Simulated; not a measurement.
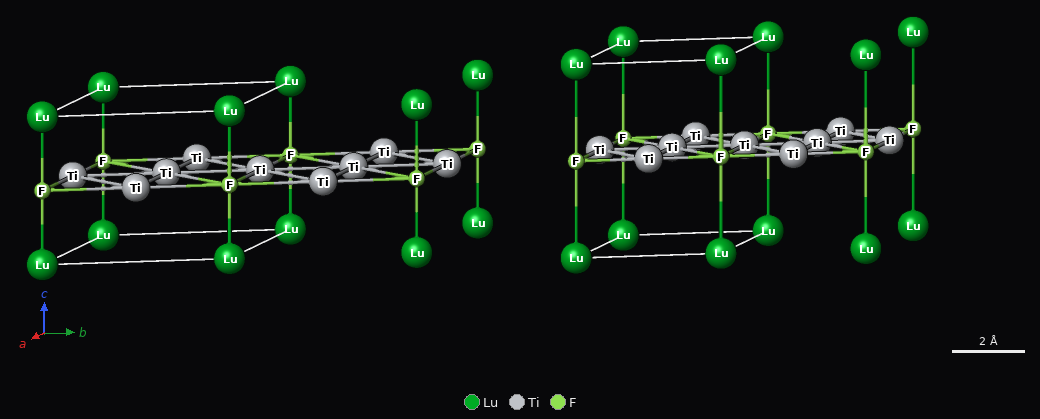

Two geometries of solid LuTi3F (a generated structure, set up in P6/mmm) (coarse preliminary run), drawn at one scale. One is the start of a relaxation, the other its converged end. The picture is a ball-and-stick view of the cell of the calculation, repeated 1 × 2 × 1 with one cell outlined, seen slightly off an axis.

Level of theory: DFT PBE, scalar-relativistic, plane waves, PAW. Set-up: plane-wave cutoff 420 eV; k-point mesh 6 × 6 × 4; occupations gaussian; smearing width 0.1 eV; collinear spin; cell and atoms relaxed; force threshold 0.04 eV/Å; at most 70 steps.

**Which geometry has the lower energy?**

The left one is the relaxed one. No atom moves by more than 0.005 Å relative to the cell. The drawn cell changes as follows: a = b 4.159 → 5.372 Å (+29.2 %), c 5.524 → 4.219 Å (−23.6 %); the volume changes by +27.4 %. Some distances before and after: F–Lu 2.762 → 2.110 Å, Ti–Ti 2.079 → 2.686 Å, F–Ti 2.079 → 2.686 Å, Lu–Ti 3.457 → 3.415 Å. The space group stays P6/mmm (No. 191). Over 11 accepted moves (14 points after the start) the energy falls by 951 meV per atom. All forces vanish by symmetry, so only the cell relaxes. The pressure goes from 35.48 to 0.17 GPa. The line search rejected the trial step at point 6 of the run, counted from 0. The SCF was repeated twice at an unchanged geometry on a basis and grid sized afresh for the cell, which shifted the energy by 85.0 meV per atom at most. The program noted that the starting moments weren't kept. The run may lie on a higher electronic state than the lowest, so the end point isn't shown to be the ground-state structure. Cost: 11 min on 1 thread of Intel(R) Xeon(R) Platinum 8375C CPU @ 2.90GHz (Ice Lake) (shared host), peak memory 0.65 GiB.
